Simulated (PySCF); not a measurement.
System: C₆H₅BCl₂, SMILES C=C1C=CC=C1B(Cl)Cl.

Vertical TDDFT excitations, CAM-B3LYP/def2-SVPD, PySCF 2.14.0, at a GFN2-xTB geometry (no frequency check), gas phase.

What does its absorption spectrum look like?

Answer. The lowest singlet lies at 3.47 eV (357 nm, f = 0.079); the brightest of the first 8 is S4/S5 at 5.59 eV (222 nm), f = 0.306, mainly HOMO−2/HOMO → LUMO/LUMO+1. No singlet lies below 3.1 eV (beyond 400 nm), so at this level no vertical transition falls in the visible.


| state | E (eV) | λ (nm) | f | main character |
| --- | --- | --- | --- | --- |
| S1 | 3.47 | 357 | 0.079 | HOMO → LUMO (97 %) |
| S2 | 4.93 | 252 | 0.196 | HOMO−1 → LUMO (84 %) |
| S3 | 5.38 | 230 | 0.000 | HOMO−3 → LUMO (67 %) |
| S4/S5 | 5.59 | 222 | 0.306 | HOMO−2/HOMO → LUMO/LUMO+1 |
| S6 | 6.22 | 199 | 0.000 | HOMO−5 → LUMO (83 %) |
| S7 | 6.41 | 193 | 0.070 | HOMO−4 → LUMO (91 %) |
| S8 | 6.57 | 189 | 0.001 | HOMO → LUMO+2 (85 %) |

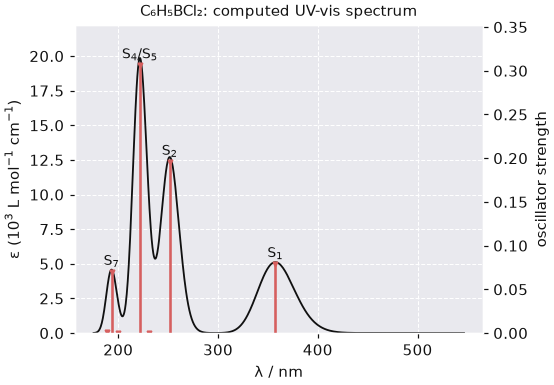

Only the first 8 singlet excitations are included; each is broadened by a Gaussian of 1/e half-width 0.25 eV. Sticks give oscillator strengths (right axis). States within 0.01 eV of each other are merged, with their strengths summed. The highest state may be half of a pair whose partner wasn't computed.

Note: the tight-binding geometry is rougher than a DFT one and adds to the error; one conformer of a flexible molecule; core orbitals are frozen in the response.

The TDDFT CAM-B3LYP/def2-SVPD run behind this (14 atoms in its input) needed 78 s (wall time) on one thread of Arm Neoverse V1, with a peak memory of 1.1 GiB. The host was shared with other jobs.
